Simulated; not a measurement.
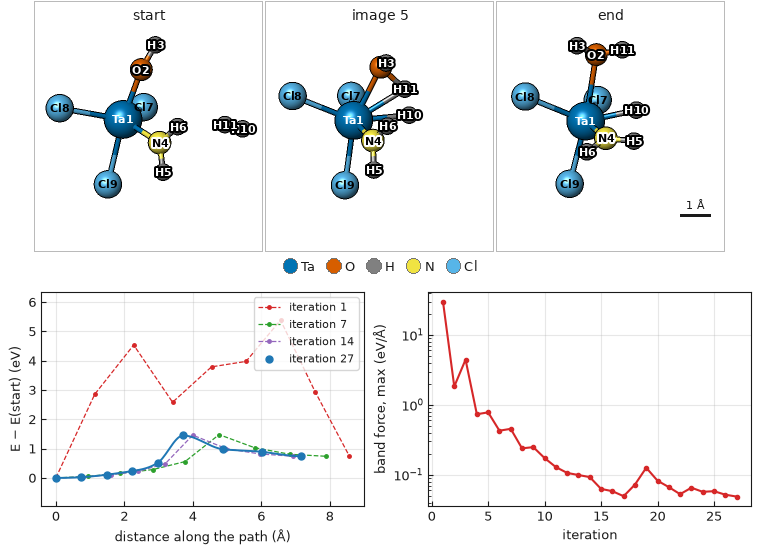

A nudged-elastic-band calculation for TaNH5OCl3, made up at the start of TaNH3OCl3 and H2. Images are numbered from 0 (start) to 8 (end). The plot follows the band through its iterations. The picture is a ball-and-stick view, seen at a tilt.

Computed with RKS PBE-D4/def2-SVP. Settings: 7 movable images; climbing image; force threshold 0.05 eV/Å; iteration limit 60; starting path through a guess of the saddle point.

Judge this run.

The result is final at these settings. The band converged in 27 iterations. The largest component of the band force went from 30 to 0.049 eV/Å. The climbing image converged on the top of the path. Its vibrational analysis gives one imaginary mode (1016i cm⁻¹), as a transition state must have. The first iteration put the highest image at 5.38 eV. The energy climbs by 1.45 eV to image 5 and then falls by 0.71 eV, so the end point sits at +0.74 eV.

Limits of the set-up: the start holds two separate molecules, 3.0 Å apart at their closest, whose relative position is a soft coordinate.

Wall-clock times: PBE-D4/def2-SVP vibrational analysis, 88 s; PBE-D4/def2-SVP path search (11 atoms), 6.4 min. They ran on 4 threads of Arm Neoverse V2. Each time covers all that its run computed. The hosts were shared with other jobs. The program was a development build.
